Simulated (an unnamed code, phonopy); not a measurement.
# GaC (hypothetical): energy less the reference against volume, fitted and tested on a withheld row

System: GaC (hypothetical), 1 Ga and 1 C in the cell, space group Pm-3m. From the study “GaC (hypothetical, Pm-3m): phonons against volume”.

Method: DFT PBEsol, scalar-relativistic, plane waves, PAW (unnamed code). Settings shared by all rows: cutoff 420 eV. Imaginary modes appear at V/V0 = 0.97, 0.985, 1, 1.015, 1.03 and 1.05, so too few stable volumes remain for a free-energy fit. In a metal soft modes also hang on the k-mesh and the smearing, which were not converged here.

Computed values, one withheld:

```csv
volume (Å³/atom),energy less the reference (meV/atom)
10.331,4.61
10.491,1.13
10.65,0.00
10.81,?
10.97,4.11
11.183,10.99
```

Q: Choose a law, fit it, and give the withheld energy less the reference (volume = 10.81 Å³/atom).

**Law.** Energy against volume follows the Birch–Murnaghan form, which is a polynomial in the Eulerian strain: second order (which fixes B′ at 4), a parabola in t = (V/10.81)^(−2/3) − 1. In symbols, E = c0 + c1 t + c2 t², with energy less the reference in meV/atom.

**Fit.** Least squares on 5 rows gives c0 = 1.0431, c1 = -208.722 and c2 = 10584.2.

```csv
volume (Å³/atom),t,computed,fit,computed − fit
10.331,0.030676,4.61,4.600,0.010
10.491,0.02017,1.13,1.139,-0.009
10.65,0.0099907,0.00,0.014,-0.014
10.97,-0.0097473,4.11,4.083,0.027
11.183,-0.022362,10.99,11.003,-0.013
```

The slope vanishes at t = 0.00986, so the minimum lies at V = 10.81 × (1 + t)^(−3/2) = 10.65 Å³/atom. There B = V d²E/dV² = (4/9)(1 + t)² (d²E/dt²) / V = 144 GPa.

**Prediction.** At volume = 10.81 Å³/atom, t = 0, so the law predicts 1.043 meV/atom. The computed value is 1.06 meV/atom, 0.017 above the prediction. The row lies between fitted rows, so this is an interpolation. The miss is about equal to the rms residual of the fit, 0.016.

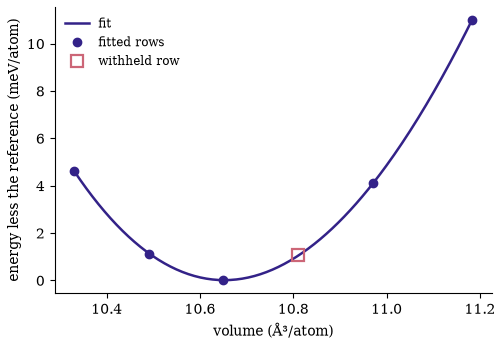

The rows, the fitted law and the withheld row.

Wall times in the study that this comes from, which may hold more runs than are used here (unnamed code, PBEsol, GaC, 2 atoms, cutoff 420 eV), all on 4 threads of Arm Neoverse V2, shared host:

| run | k-mesh | q-mesh | runs | wall time |
| --- | --- | --- | --- | --- |
| SCF | 6×6×6 | – | 1 | 0.33 s |
| cell relaxation | 6×6×6 | – | 1 | 2.2 s |
| cell relaxation | 16×16×16 | – | 2 | 2 to 2.9 s each |
| DFPT phonons | 16×16×16 | 4×4×4 | 6 | 3 to 3.4 min each |
| SCF | 16×16×16 | – | 5 | 0.69 to 0.71 s each |

[Logs are printed without paths, hosts, clocks, repeated set-up lines and the standing remarks that a program may print on its own settings, such as how far it seeks lower states.]

[Hosts, paths, dates, database ids (printed as entryN), source tags and the programs' standing remarks are cut or masked in the printed files.]

[A step with changed settings may run another functional than the one named; its input shows which.]
